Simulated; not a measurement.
# RPA@PBE/def2-SVP run of C2H3N3 (1H-1,2,4-triazole)

What is the vertical singlet–triplet gap of C2H3N3 (1H-1,2,4-triazole) at RPA@PBE/def2-SVP? 

The results are computed with an electronic-structure code.

53 further runs of the same task are left out: 53 set aside as unsound or not needed. Runs told in other sessions of the task aren't counted.

## (1) The molecule

The species is C2H3N3 (8 atoms), meant as a singlet with charge 0. As SMILES, `c1nc[nH]n1`. The coordinates come from a PBE0-D4/def2-TZVP relaxation.

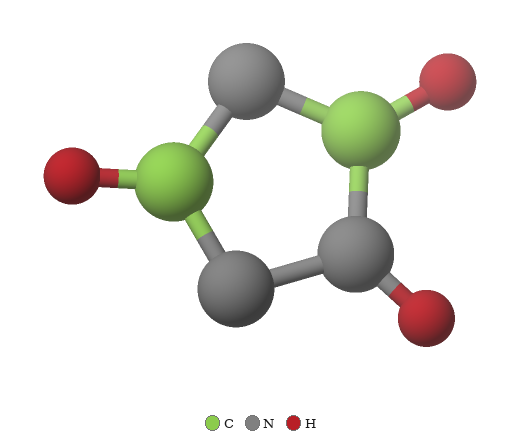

The structure, seen from a chosen angle (carbon green, nitrogen grey, hydrogen red).

## (2) A single-point energy at RPA@PBE/def2-SVP

File in.yaml:

```yaml
crystal:
  periodic: [false, false, false]
  atoms:
    - {symbol: C, position_ang: [-0.530960, 1.103010, -0.164660]}
    - {symbol: "N", position_ang: [0.765900, 0.955480, 0.199070]}
    - {symbol: C, position_ang: [0.902380, -0.348850, 0.256780]}
    - {symbol: "N", position_ang: [-0.258410, -0.940460, -0.057820]}
    - {symbol: "N", position_ang: [-1.193820, -0.021370, -0.332430]}
    - {symbol: H, position_ang: [-1.000220, 2.063970, -0.309960]}
    - {symbol: H, position_ang: [1.798670, -0.892590, 0.514800]}
    - {symbol: H, position_ang: [-0.483540, -1.919190, -0.105790]}
basis:
  gaussian: {orbitals: def2-SVP}
total_charge: 0
hamiltonian: {xc: pbe}
correlation: {method: rpa, frozen_orbitals: {C: 1, H: 0, "N": 1}}
accuracy: high
```

Run with:

```sh
$ dft run in.yaml --threads 1 --pin off --max-ram 3480MiB --events-out events.jsonl --progress --plain --runs-dir runs
```

What it wrote:

```text
Warning: RAYON_NUM_THREADS=1 ignored (pool sized by the plan → 1); use --threads N
Functional definition: PBE
  name "PBE"
  parameter kappa = 0.804
  parameter beta = 0.06672455060314922
  exchange = pbe_x(kappa = kappa, mu = beta*pi^2/3)
  correlation = pbe_c(beta = beta)
2085 factors; integrals over basis functions are off by at most 3.4e-9 eV
mean field evaluation 1: about -6573.7368 eV, gradient 4.9e1 eV
mean field evaluation 2: about -6573.7292 eV, gradient 4.9e1 eV
mean field evaluation 4: about -6578.5313 eV, gradient 2.3e1 eV
mean field evaluation 8: about -6579.7077 eV, gradient 5.7e-1 eV
mean field evaluation 16: about -6579.7066 eV, gradient 2.6e-5 eV
mean field -6579.70663405 eV, -241.7997589160 hartree, gradient 2.7e-8 eV, S^2 0.000000; 0 other end points of the search recorded, 0 dependent functions left out
5 core orbitals not correlated: weight in the atoms' cores, before any rotation towards them, 1.000 or more for the frozen orbitals, at most 0.000 for the correlated occupied ones
reference -6546.61108973 eV, -240.5835200950 hartree; 13, 13 occupied and 67, 67 virtual orbitals, 2085 factors
Total energy: -6577.14596084 eV, -241.7056559111 hartree
```

Wall time 11 s (1 thread of Arm Neoverse V1, shared host); peak memory 0.33 GiB.

## (3) The triplet, same level

File in.yaml:

```yaml
crystal:
  periodic: [false, false, false]
  atoms:
    - {symbol: C, position_ang: [-0.530960, 1.103010, -0.164660]}
    - {symbol: N, position_ang: [0.765900, 0.955480, 0.199070]}
    - {symbol: C, position_ang: [0.902380, -0.348850, 0.256780]}
    - {symbol: "N", position_ang: [-0.258410, -0.940460, -0.057820]}
    - {symbol: "N", position_ang: [-1.193820, -0.021370, -0.332430]}
    - {symbol: H, position_ang: [-1.000220, 2.063970, -0.309960]}
    - {symbol: H, position_ang: [1.798670, -0.892590, 0.514800]}
    - {symbol: H, position_ang: [-0.483540, -1.919190, -0.105790]}
basis:
  gaussian:
    orbitals: def2-SVP
magnetization:
  spin_polarized: true
  initial_magnetization: 2
hamiltonian:
  xc: pbe
correlation:
  method: rpa
  frozen_orbitals: {C: 1, H: 0, "N": 1}
accuracy: high
```

Run with:

```sh
$ dft run in.yaml --threads 1 --pin off --max-ram 3480MiB --events-out events.jsonl --progress --plain --runs-dir runs
```

What it wrote (excerpt; [...] marks lines left out):

```text
Warning: RAYON_NUM_THREADS=1 ignored (pool sized by the plan → 1); use --threads N
[... 2 set-up lines as earlier in the session ...]
[...]
2085 factors; integrals over basis functions are off by at most 3.4e-9 eV
[...]
mean field -6574.58624950 eV, -241.6115882547 hartree, gradient 4.3e-8 eV, S^2 2.016112; 10 other end points of the search recorded, 0 dependent functions left out
5 core orbitals not correlated: weight in the atoms' cores, before any rotation towards them, 1.000 or more for the frozen orbitals, at most 0.000 for the correlated occupied ones
reference -6542.24867441 eV, -240.4232042892 hartree; 14, 12 occupied and 66, 68 virtual orbitals, 2085 factors
Total energy: -6571.97452692 eV, -241.5156092201 hartree
```

Wall time 33 s (1 thread of Arm Neoverse V1, shared host); peak memory 0.46 GiB.

## (4) What came out

Level: RPA@PBE/def2-SVP, 5 core orbitals frozen.

```
                                        quantity          value
                           singlet: total energy  -241.70566 Eh
       singlet: RPA correlation energy (valence)    -1122.1 mEh
                           triplet: total energy  -241.51561 Eh
       triplet: RPA correlation energy (valence)    -1092.4 mEh
      triplet: ⟨S²⟩ of the reference determinant          2.016
vertical energy of the triplet above the singlet       5.171 eV
```

What this shows: At this shape the triplet lies 5.17 eV (119 kcal/mol) above the singlet.
